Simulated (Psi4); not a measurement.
# Run report: TlBr, single-point calculation

TlBr, SMILES [Br][Tl], computed with HF/def2-TZVPP, RHF, core potentials def2 (Psi4 1.11).

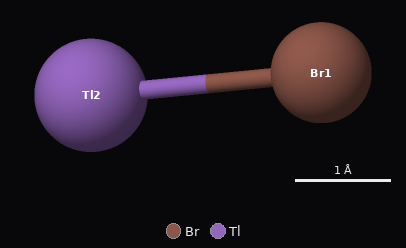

*The input geometry (ball-and-stick view, seen at a tilt; atoms are numbered from 1 in the order of the input). Sticks mark near contacts.*

Bond lengths as drawn: Br–Tl 2.62 Å.

### Key numbers

- outcome: converged
- total energy: −2744.020120 hartree
- basis functions: 98
- HOMO: −9.36 eV
- LUMO: 0.40 eV
- dipole moment: 4.69 D
- hardware: 1 thread of Intel Xeon @ 2.50GHz (Skylake/Cascade Lake), 16 GiB of memory available, shared host
- wall time: 3.6 s
- peak memory: 0.25 GiB

### The input (calc.py)
```python
import psi4

psi4.set_memory(1600000000)
psi4.set_num_threads(1)
psi4.set_output_file('brtl.out', False)

m = psi4.geometry("""
0 1
Br     0.000000     0.000000     0.000000
Tl     0.000000     0.000000     2.618191
symmetry c1
""")

psi4.set_options(dict(basis='def2-TZVPP', reference='rhf', scf_type='df', guess='sadno'))

e_tot, wfn = psi4.energy('hf', molecule=m, return_wfn=True)
print('E =', round(e_tot, 9))
for k, v in sorted(psi4.core.scalar_variables().items()):
    print(f'{k:45s} {v:18.10f}')
```

Run as:
```bash
python calc.py
```

### Log
```
Psi4 1.11 release

   => Loading Basis Set <=

    Name: DEF2-TZVPP
    Role: ORBITAL
    Keyword: BASIS

    !!!  WARNING: ECP capability is in beta. Please check occupations closely.  !!!

         ---------------------------------------------------------
                                   SCF
                              RHF Reference
                        1 Threads,   1525 MiB Core
         ---------------------------------------------------------

  ==> Geometry <==

    Molecular point group: c1
    Full point group: C_inf_v

    Geometry (in Angstrom), charge = 0, multiplicity = 1:

       Center              X                  Y                   Z               Mass
    ------------   -----------------  -----------------  -----------------  -----------------
         BR           0.000000000000     0.000000000000    -1.890369419383    78.918337600000
         TL           0.000000000000     0.000000000000     0.727821580617   204.974427800000

  Running in c1 symmetry.

  Rotational constants: A = ************  B =      0.04316  C =      0.04316 [cm^-1]
  Rotational constants: A = ************  B =   1293.87184  C =   1293.87184 [MHz]
  Nuclear repulsion =  148.554956396401195

  Charge       = 0
  Multiplicity = 1
  Electrons    = 56
  Nalpha       = 28
  Nbeta        = 28

  ==> Algorithm <==

  SCF Algorithm Type is DF.
  DIIS enabled.
  MOM disabled.
  Fractional occupation disabled.
  Guess Type is SADNO.
  Energy threshold   = 1.00e-06
  Density threshold  = 1.00e-06
  Integral threshold = 1.00e-12

  ==> Primary Basis <==

  Basis Set: DEF2-TZVPP
    Blend: DEF2-TZVPP
    Number of shells: 32
    Number of basis functions: 98
    Number of Cartesian functions: 114
    Spherical Harmonics?: true
    Max angular momentum: 3

  Core potential: DEF2-TZVPP
    Number of shells: 4
    Number of ECP primitives: 26
    Number of ECP core electrons: 60
    Max angular momentum: 3

   => Loading Basis Set <=

    Name: (DEF2-TZVPP AUX)
    Role: JKFIT
    Keyword: DF_BASIS_SCF

  ==> Integral Setup <==

  DFHelper Memory: AOs need 0.041 GiB; user supplied 1.118 GiB.
  SCF_SUBTYPE=INCORE selected. In-core MEM_DF algorithm will be used.
  Using in-core AOs.

  ==> MemDFJK: Density-Fitted J/K Matrices <==

    J tasked:                   Yes
    K tasked:                   Yes
    wK tasked:                   No
    Memory [MiB]:              1144
    Algorithm:                 Core
    Schwarz Cutoff:           1E-12
    Mask sparsity (%):       1.7076
    Fitting Condition:        1E-10

   => Auxiliary Basis Set <=

  Basis Set: (DEF2-TZVPP AUX)
    Blend: DEF2-UNIVERSAL-JKFIT
    Number of shells: 113
    Number of basis functions: 517
    Number of Cartesian functions: 732
    Spherical Harmonics?: true
    Max angular momentum: 6

  Minimum eigenvalue in the overlap matrix is 9.3360146992E-03.
  Reciprocal condition number of the overlap matrix is 2.3924694553E-03.
    Using symmetric orthogonalization.

  ==> Pre-Iterations <==

   -------------------------------------------------------
    Irrep   Nso     Nmo     Nalpha   Nbeta   Ndocc  Nsocc
   -------------------------------------------------------
     A         98      98      28      28      28       0
   -------------------------------------------------------
    Total      98      98      28      28      28       0
   -------------------------------------------------------

  ==> Iterations <==

                           Total Energy        Delta E     RMS |[F,P]|

   @DF-RHF iter   1: -2743.57333579006809   -2.74357e+03   1.54190e-02 ADIIS/DIIS
   @DF-RHF iter   2: -2743.95945408063699   -3.86118e-01   4.26355e-03 ADIIS/DIIS
   @DF-RHF iter   3: -2744.01077985524489   -5.13258e-02   1.23194e-03 ADIIS/DIIS
   @DF-RHF iter   4: -2744.01880039631124   -8.02054e-03   4.00004e-04 ADIIS/DIIS
   @DF-RHF iter   5: -2744.01993028699235   -1.12989e-03   9.99827e-05 DIIS
   @DF-RHF iter   6: -2744.02010998923924   -1.79702e-04   2.50090e-05 DIIS
   @DF-RHF iter   7: -2744.02011809975602   -8.11052e-06   8.77859e-06 DIIS
   @DF-RHF iter   8: -2744.02011979861345   -1.69886e-06   3.77456e-06 DIIS
   @DF-RHF iter   9: -2744.02012003018262   -2.31569e-07   1.10419e-06 DIIS
   @DF-RHF iter  10: -2744.02012005947836   -2.92957e-08   3.53189e-07 DIIS
  Energy and wave function converged.

  ==> Post-Iterations <==

    Orbital Energies [Eh]
    ---------------------

    Doubly Occupied:

       1A   -489.959598     2A    -65.102476     3A    -58.456964
       4A    -58.456671     5A    -58.456671     6A     -9.775777
       7A     -7.384650     8A     -7.382867     9A     -7.382867
      10A     -5.672030    11A     -3.499058    12A     -3.499058
      13A     -3.493631    14A     -3.125745    15A     -3.124896
      16A     -3.124896    17A     -3.122899    18A     -3.122899
      19A     -0.953806    20A     -0.874953    21A     -0.874953
      22A     -0.869440    23A     -0.869440    24A     -0.858668
      25A     -0.507706    26A     -0.377946    27A     -0.377946
      28A     -0.343999

    Virtual:

      29A      0.014739    30A      0.014740    31A      0.064401
      32A      0.140293    33A      0.140293    34A      0.186830
      35A      0.245298    36A      0.245298    37A      0.259003
      38A      0.282342    39A      0.282342    40A      0.289680
      41A      0.429971    42A      0.429971    43A      0.431365
      44A      0.503865    45A      0.503865    46A      0.561421
      47A      0.570495    48A      0.570495    49A      0.729191
      50A      0.729192    51A      0.811385    52A      0.856786
      53A      0.856786    54A      0.878818    55A      0.878818
      56A      0.984355    57A      0.999299    58A      0.999299
      59A      1.016836    60A      1.016836    61A      1.040168
      62A      1.040168    63A      1.065503    64A      1.306091
      65A      1.654215    66A      1.654215    67A      1.703698
      68A      1.703698    69A      1.730760    70A      1.864737
      71A      1.864737    72A      1.864888    73A      1.864888
      74A      1.960583    75A      1.964261    76A      1.964261
      77A      1.982700    78A      1.982700    79A      2.239329
      80A      2.377205    81A      2.377205    82A      2.404707
      83A      2.404707    84A      2.529489    85A      2.529489
      86A      2.578658    87A      3.094339    88A      4.495163
      89A      4.495163    90A      4.559153    91A      4.559153
      92A      4.600406    93A      8.103804    94A     35.284891
      95A     36.204668    96A     36.204668    97A     36.345730
      98A    129.518891

    Final Occupation by Irrep:
              A
    DOCC [    28 ]
    NA   [    28 ]
    NB   [    28 ]

  @DF-RHF Final Energy: -2744.02012005947836

   => Energetics <=

    Nuclear Repulsion Energy =            148.5549563964011952
    One-Electron Energy =               -4183.0452491058895248
    Two-Electron Energy =                1290.4701726500097720
    Total Energy =                      -2744.0201200594783586

Computation Completed

Properties will be evaluated at   0.000000,   0.000000,   0.000000 [a0]

Properties computed using the SCF density matrix

 Multipole Moments:

 ------------------------------------------------------------------------------------
     Multipole            Electronic (a.u.)      Nuclear  (a.u.)        Total (a.u.)
 ------------------------------------------------------------------------------------

 L = 1.  Multiply by 2.5417464519 to convert [e a0] to [Debye]
 Dipole X            :         -0.0000219            0.0000000           -0.0000219
 Dipole Y            :         -0.0000007            0.0000000           -0.0000007
 Dipole Z            :         97.9934772          -96.1467642            1.8467130
 Magnitude           :                                                    1.8467130

 ------------------------------------------------------------------------------------

	total time  =          3 seconds =       0.05 minutes
```

### Standard output
```
E = -2744.020120059
CURRENT ENERGY                                  -2744.0201200595
CURRENT REFERENCE ENERGY                        -2744.0201200595
DD SOLVATION ENERGY                                 0.0000000000
HF KINETIC ENERGY                                2629.1074257153
HF POTENTIAL ENERGY                             -5373.1275457747
HF TOTAL ENERGY                                 -2744.0201200595
HF VIRIAL RATIO                                     2.0437078733
NUCLEAR REPULSION ENERGY                          148.5549563964
ONE-ELECTRON ENERGY                             -4183.0452491059
PCM POLARIZATION ENERGY                             0.0000000000
PE ENERGY                                           0.0000000000
SCF ITERATION ENERGY                            -2744.0201200595
SCF ITERATIONS                                     10.0000000000
SCF TOTAL ENERGY                                -2744.0201200595
TWO-ELECTRON ENERGY                              1290.4701726500
```

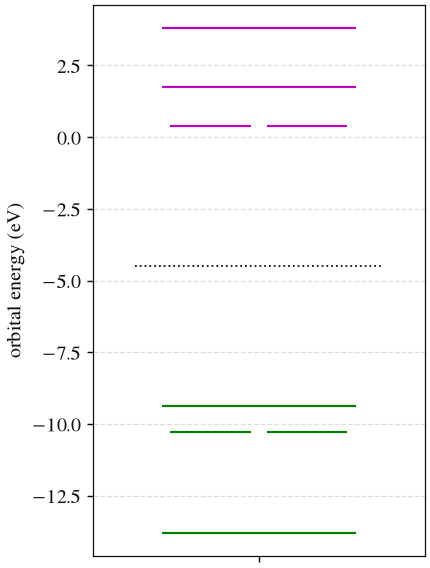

*Orbital energies near the frontier; the dotted line parts filled from empty levels, and levels within 0.02 eV of each other stand side by side.*

Highest filled −9.36 eV, lowest empty 0.40 eV, 9.76 eV apart.
